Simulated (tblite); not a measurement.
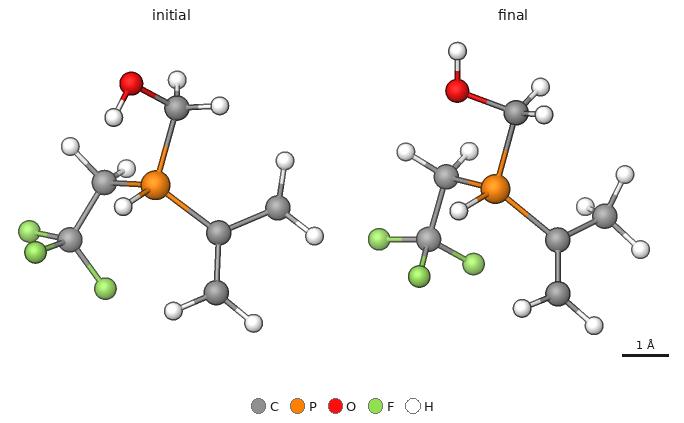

The structure of C6H11F3OP (charge +1) before (left) and after (right) a relaxation, at one scale.

Style: ball-and-stick. Shown at a tilt.

The calculation used GFN2-xTB geometry optimisation, gas phase (tblite). 

**Summarise the run.**

After 164 geometry steps the energy has fallen by 97.2 kJ/mol. The largest move after the best rigid fit is that of an H atom, 1.51 Å. Largest moves by element: H 1.51 Å, F 1.09 Å, C 0.53 Å, O 0.46 Å, P 0.16 Å. Among the contacts that change: C–F 1.391 → 1.318 Å, H–P 1.419 → 1.375 Å, C–P 1.765 → 1.807 Å, C–F 1.372 → 1.335 Å. Among the angles between lasting bonds that change: P–C–O 107.0° → 97.8°, C–C–C 117.5° → 126.4°, P–C–C 114.3° → 106.7°. Among other motions, groups turn about C–O by about 145°, C–C by about 30°, C–P by about 25°.
